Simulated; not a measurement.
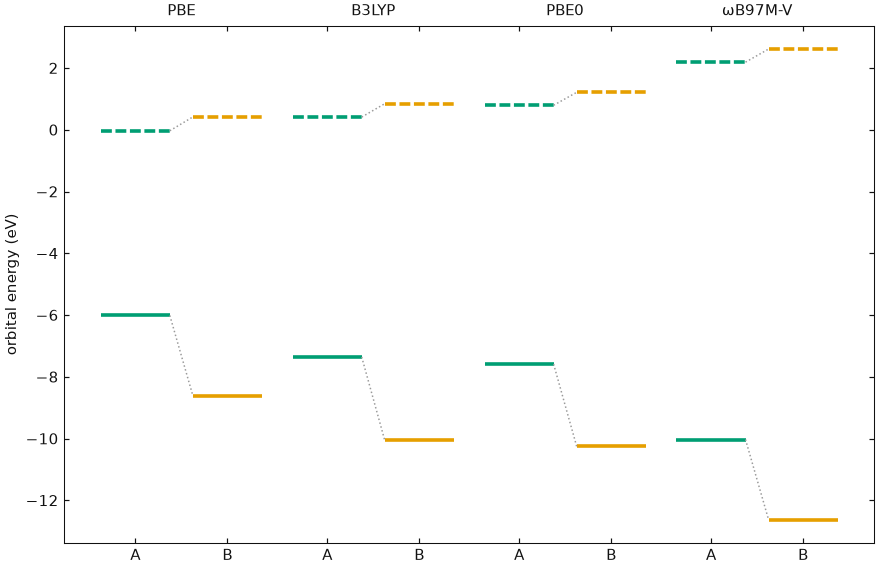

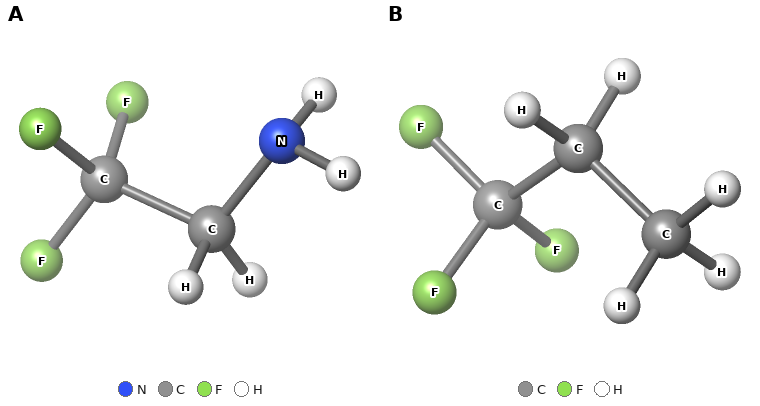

One change: A, C₂H₄F₃N (SMILES NCC(F)(F)F), becomes B, C₃H₅F₃ (SMILES CCC(F)(F)F). NH₂ on C is replaced by CH₃. HOMO (solid) and LUMO (dashed) computed in def2-TZVPP at PBE0-D4/def2-TZVP geometries, both minima by their frequencies, gas phase. Empty levels above zero depend strongly on the basis.

**What does the change do to HOMO and LUMO?**

PBE: the HOMO falls by 2.60 eV, the LUMO rises by 0.45 eV, and the separation goes from 5.98 to 9.03 eV. B3LYP: the HOMO falls by 2.70 eV, the LUMO rises by 0.43 eV, and the separation goes from 7.77 to 10.90 eV. PBE0: the HOMO falls by 2.66 eV, the LUMO rises by 0.42 eV, and the separation goes from 8.38 to 11.46 eV. ωB97M-V: the HOMO falls by 2.59 eV, the LUMO rises by 0.42 eV, and the separation goes from 12.22 to 15.24 eV.

**Do the functionals agree on the effect?**

They agree on the direction for both levels; the HOMO shift lies between −2.70 and −2.59 eV and the LUMO shift between 0.42 and 0.45 eV, while the separations themselves differ by up to 6.2 eV between functionals.
